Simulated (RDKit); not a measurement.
**Run report: CHFO2Si, geometry relaxation**

CHFO2Si, computed with UFF (RDKit 2026.09.1).

The geometry comes from this level: GFN2-xTB.

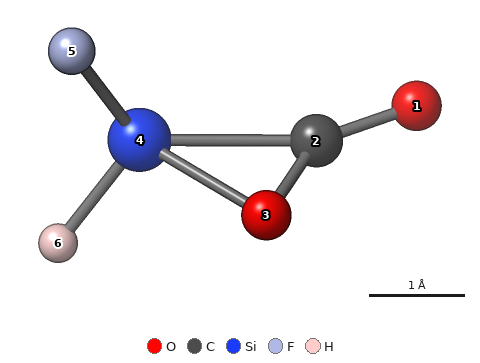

The input geometry (ball-and-stick view, seen at a tilt; atoms are numbered from 1 in the order of the input). Bond lengths as drawn: C–O 1.18 to 1.29 Å, C–Si 1.86 Å, F–Si 1.60 Å, H–Si 1.43 Å and O–Si 1.80 Å.

Summary

| quantity | value |
| --- | --- |
| outcome | converged |
| total energy | 0.160776 hartree |
| hardware | 1 thread of Arm Neoverse V2, 128 GiB of memory available, shared host |
| peak memory | 0.073 GiB |

Input (ff.py)
```python
import json
import numpy as np
from rdkit import Chem
from rdkit.Chem import AllChem

m = Chem.MolFromMolFile("mol.sdf", removeHs=False)
symbols = [a.GetSymbol() for a in m.GetAtoms()]
start = m.GetConformer().GetPositions().copy()

ff = AllChem.UFFGetMoleculeForceField(m)
e0 = ff.CalcEnergy()
print(f"start   E = {e0:.5f} kcal/mol")
path, flag, n = [], 1, 0
while flag and n < 2000:
    flag = ff.Minimize(maxIts=50, forceTol=0.0001)
    n += 50
    path.append((n, ff.CalcEnergy(), m.GetConformer().GetPositions().tolist()))
    print(f"{n:5d}   E = {path[-1][1]:.5f} kcal/mol")
print("converged" if flag == 0 else "iteration limit reached")
final = m.GetConformer().GetPositions()
for a, p in zip(symbols, final):
    print(f"{a:<2} {p[0]:11.5f} {p[1]:11.5f} {p[2]:11.5f}")
print(f"energy gained {e0 - path[-1][1]:.4f} kcal/mol")
json.dump(dict(symbols=symbols, start=start.tolist(), start_energy=e0, energy=path[-1][1], final=final.tolist(), path=path, success=flag == 0), open("results.json", "w"))
```

File mol.sdf
```

     RDKit          3D

  6  6  0  0  0  0  0  0  0  0999 V2000
    0.0160   -2.2357   -0.4302 O   0  0  0  0  0  0  0  0  0  0  0  0
    0.1580   -1.1044   -0.1430 C   0  0  0  0  0  0  0  0  0  0  0  0
    1.0903   -0.2710    0.1850 O   0  0  0  0  0  0  0  0  0  0  0  0
   -0.4734    0.6270    0.1283 Si  0  0  1  0  0  4  0  0  0  0  0  0
   -0.2930    1.6356   -1.1042 F   0  0  0  0  0  0  0  0  0  0  0  0
   -0.4978    1.3485    1.3640 H   0  0  0  0  0  0  0  0  0  0  0  0
  2  1  2  0
  3  2  1  0
  4  3  1  0
  4  2  1  0
  5  4  1  0
  4  6  1  1
M  END
$$$$
```

Command:
```bash
python ff.py
```

What the program printed
```
start   E = 166.39675 kcal/mol
   50   E = 100.88824 kcal/mol
converged
O     -0.30337    -2.12224    -0.32290
C      0.16184    -0.97567    -0.09645
O      1.36204    -0.08950     0.15996
Si    -0.12136     0.66489     0.13442
F     -0.41512     1.47713    -1.31375
H     -0.68392     1.04538     1.43863
energy gained 65.5085 kcal/mol
```

The RDKit run behind this (6 atoms in its input) took 0.16 s (wall time) on one thread of Arm Neoverse V2. The machine was shared with other jobs.
